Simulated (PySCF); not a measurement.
**C₅H₁₃BN₂Si₂ (SMILES CC#CCC#[N+][BH2-]N([SiH3])[SiH3]): density, localisation and related maps**

| atom | x (Å) | y (Å) | z (Å) |
| --- | --- | --- | --- |
| C | 3.7533 | -1.3069 | 0.0103 |
| C | 2.9494 | -0.1510 | 0.3263 |
| C | 2.2963 | 0.8139 | 0.6051 |
| C | 1.4510 | 1.9647 | 0.9014 |
| C | 0.2371 | 1.8351 | 0.1406 |
| N | -0.7033 | 1.6611 | -0.4975 |
| B | -1.9238 | 1.0371 | -1.1228 |
| N | -2.0982 | -0.2619 | -0.3354 |
| Si | -3.0229 | -0.1709 | 1.1204 |
| Si | -1.1386 | -1.6328 | -0.7550 |
| H | 4.4280 | -1.0772 | -0.8135 |
| H | 3.1023 | -2.1308 | -0.2805 |
| H | 4.3385 | -1.6038 | 0.8797 |
| H | 1.2093 | 1.9922 | 1.9701 |
| H | 1.9630 | 2.8947 | 0.6292 |
| H | -2.8075 | 1.8167 | -0.9626 |
| H | -1.6253 | 0.8728 | -2.2631 |
| H | -2.3441 | 0.6768 | 2.1262 |
| H | -3.1537 | -1.5203 | 1.6706 |
| H | -4.3380 | 0.4065 | 0.8367 |
| H | -1.8244 | -2.8392 | -0.2875 |
| H | -0.9508 | -1.6774 | -2.2057 |
| H | 0.1977 | -1.5723 | -0.1185 |

Geometry: GFN2-xTB.

Computed with PBE0/pcSseg-1, SCF density, gas phase, non-relativistic (PySCF).

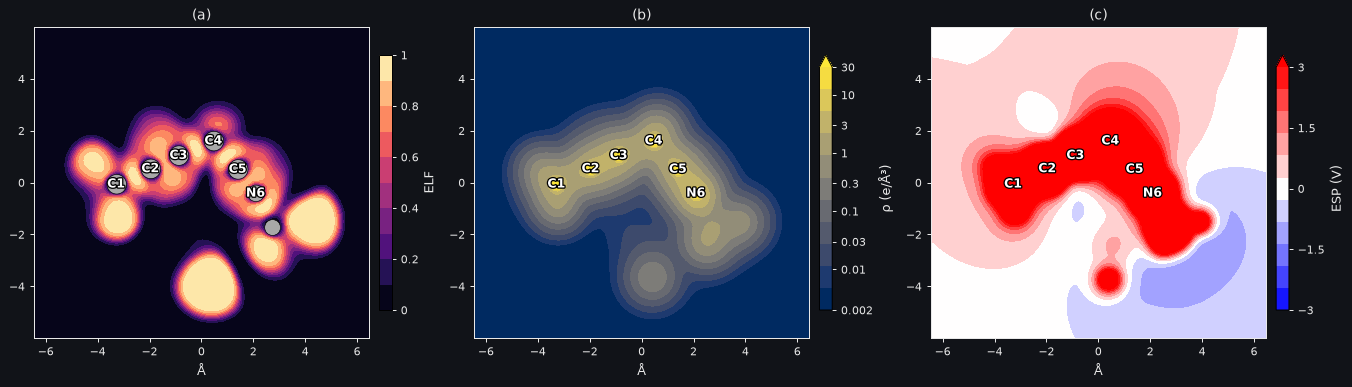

Figure 1. (a) electron localisation function; (b) total electron density; (c) electrostatic potential on the plane of atoms C3, C4 and C5. Grey discs cover the atomic cores in the ELF map.

### Interpret the plot.

- The section cuts through C and N sites.
- C–N (1.15 Å): ρ at the midpoint is about 3.4 e/Å³; the ELF peaks at about 0.85 between the atoms (a multiple bond).
- C–C (1.20 Å): ρ is about 2.7 e/Å³ halfway; the ELF peaks at about 0.80 between the atoms (a multiple bond).
- In this plane, outside the dense part of the molecule, the potential is most negative (−1.3 V) near H16, which lies off the plane.

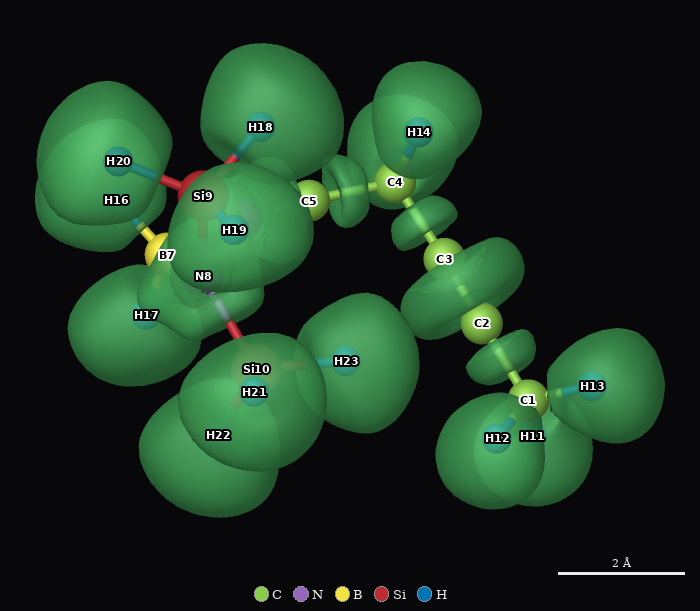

Figure 2. Isosurface of the electron localisation function at 0.75 (green), seen at an oblique angle. Core shells and regions of very low density are left out.

### Describe the localisation domains.

The ELF exceeds this value in four regions between bonded C–C atoms (shared pairs), 13 regions around hydrogen nuclei and two regions on N in which the atom's valence shell and bonds are merged.

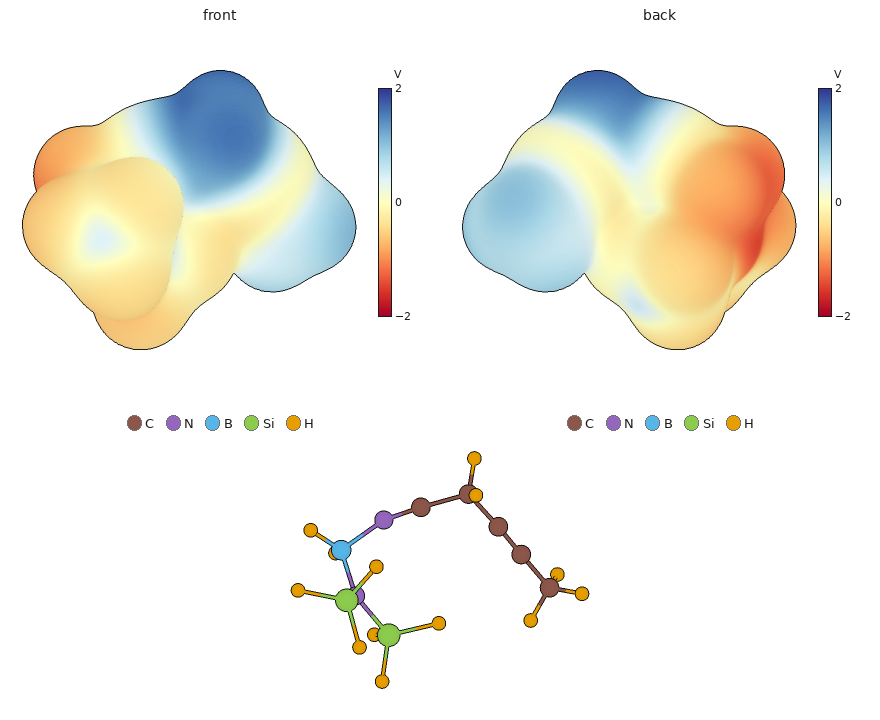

Figure 3. The electrostatic potential painted on the density surface at 0.001 e/bohr³, seen from the front and from behind; the colour scale runs from red (negative) to blue (positive). The bare structure is drawn below in the same view.

### Where is the surface potential most negative and most positive?

The most negative region (about −1.4 V) lies over N8, the most positive (about +1.7 V) over H15. N8 is a likely acceptor of a hydrogen bond.

### What dipole moment does the calculation give?

Its dipole moment is 7.10 D.

Run time: the PBE0/pcSseg-1 NMR shielding run behind this (23 atoms in its input) took 2.6 min (wall time) on one thread of Arm Neoverse N1, with a peak memory of 1.1 GiB. The host was shared, so the time is rough.
